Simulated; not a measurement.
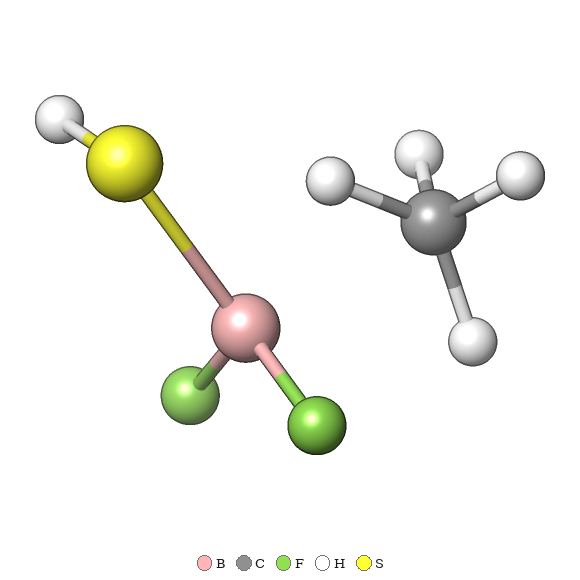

The structure as it stands in the input.

The calculation was set up as follows.

```yaml
crystal:
  periodic: [false, false, false]
  atoms:
    - {symbol: B, position_ang: [-0.906076, 0.128705, 0.142480]}
    - {symbol: C, position_ang: [0.833179, -0.012303, -0.762736]}
    - {symbol: F, position_ang: [-1.702906, -0.388781, -0.831761]}
    - {symbol: F, position_ang: [-0.954442, 1.477981, 0.321908]}
    - {symbol: H, position_ang: [0.419314, -0.456969, 0.143435]}
    - {symbol: S, position_ang: [-0.734105, -0.959493, 1.687801]}
    - {symbol: H, position_ang: [1.665224, 0.527514, -0.328986]}
    - {symbol: H, position_ang: [1.100878, -0.946163, -1.240432]}
    - {symbol: H, position_ang: [0.384428, 0.634210, -1.538600]}
    - {symbol: H, position_ang: [-0.105693, -0.004701, 2.406890]}
basis:
  gaussian: {orbitals: def2-TZVP}
hamiltonian: {xc: pbe0, dispersion: d4}
relax: {f_tol: 0.005, max_steps: 200}
```

Command:

```sh
dft run in.yaml --threads 4 --pin off --events-out ev --progress --plain --max-ram 9574MiB
```

What the program printed (its end):

```
1152 factors; their error is unknown
mean field -18060.29881303 eV, -663.7037396688 hartree, gradient 3.2e-5 eV, S^2 0.000000; 1 other end points of the search recorded, 0 dependent functions left out
the calculation of the forces begins
reference -18060.29884460 eV, -663.7037408288 hartree; 25, 25 occupied and 166, 166 virtual orbitals, 1152 factors
Total energy: -18060.42963344 eV, -663.7085472301 hartree
Atom 0 at    -1.511344     0.365346     0.688175 Å, force    -0.002915     0.001660    -0.000235 eV/Å
Atom 1 at     1.328682    -0.210644    -1.169476 Å, force    -0.001138     0.000885     0.001390 eV/Å
Atom 2 at    -2.162618     0.051926    -0.413859 Å, force     0.001217    -0.000604     0.000470 eV/Å
Atom 3 at    -1.046131     1.593500     0.811511 Å, force     0.001073    -0.000658    -0.000141 eV/Å
Atom 4 at     1.289481    -0.923346    -0.345525 Å, force     0.000491     0.000658    -0.002578 eV/Å
Atom 5 at    -1.304774    -0.882707     1.969725 Å, force     0.000704    -0.000389     0.000017 eV/Å
Atom 6 at     1.346879     0.805611    -0.775615 Å, force    -0.000513    -0.001128    -0.001588 eV/Å
Atom 7 at     2.230084    -0.385806    -1.755863 Å, force     0.001085    -0.000843     0.001022 eV/Å
Atom 8 at     0.453562    -0.340001    -1.806153 Å, force     0.000078     0.000618     0.001794 eV/Å
Atom 9 at    -0.624019    -0.073879     2.797079 Å, force    -0.000081    -0.000199    -0.000152 eV/Å
Dipole moment:     0.131978    -0.010490     0.228786 e Å
```

Timing: the PBE0-D4/def2-TZVP run behind this (10 atoms in its input) took 3.3 min on 4 threads of Arm Neoverse N1. The host was shared, so the time is rough. The program was a development build.
